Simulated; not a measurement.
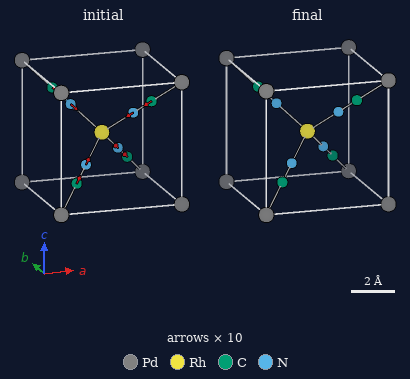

The structure of solid PdRhC4N4 (a generated structure, set up in P-43m) (coarse preliminary run) before (left) and after (right) a relaxation, at one scale. The red arrows give the displacements (the part carried along by the change of the cell is left out), 10 times their true length.

The picture is a ball-and-stick view of the cell of the calculation, seen slightly off an axis.

Theory: DFT PBE, scalar-relativistic, plane waves, PAW. Set-up: plane-wave cutoff 420 eV; k-point mesh 4 × 4 × 4; occupations gaussian; smearing width 0.1 eV; collinear spin; cell and atoms relaxed; force threshold 0.04 eV/Å; at most 70 steps.

Summarise the run.

Answer. Over 3 accepted moves (4 points after the start) the energy falls by 24.5 meV per atom. Largest force component: 0.96 eV/Å at the start, 0.016 eV/Å at the end. The pressure goes from 3.75 to 0.16 GPa. The SCF was repeated once at an unchanged geometry on a basis and grid sized afresh for the cell, which shifted the energy by 1.8 meV per atom at most. The largest moves relative to the cell, 0.056 Å, are those of C atoms. By element the largest moves are C 0.056 Å, N 0.053 Å. Rh and Pd stay in place. Cell: a = b = c 5.907 → 5.988 Å (+1.4 %). Volume +4.2 %. Some distances before and after: C–Pd 1.938 → 2.020 Å, N–Rh 2.008 → 1.982 Å, C–N 1.170 → 1.183 Å. The space group stays P-43m (No. 215).

The PBE cell relaxation behind this (10 atoms in its input) needed 93 s (wall time) on one thread of AMD EPYC 7R43 (Zen 3), with a peak memory of 0.59 GiB. The command was `dft run input.yaml --threads 1 --pin off --max-ram 2560MiB --backend cpu --events-out ev --progress --plain --runs-dir out`. The host was shared with other jobs. The program was a development build.
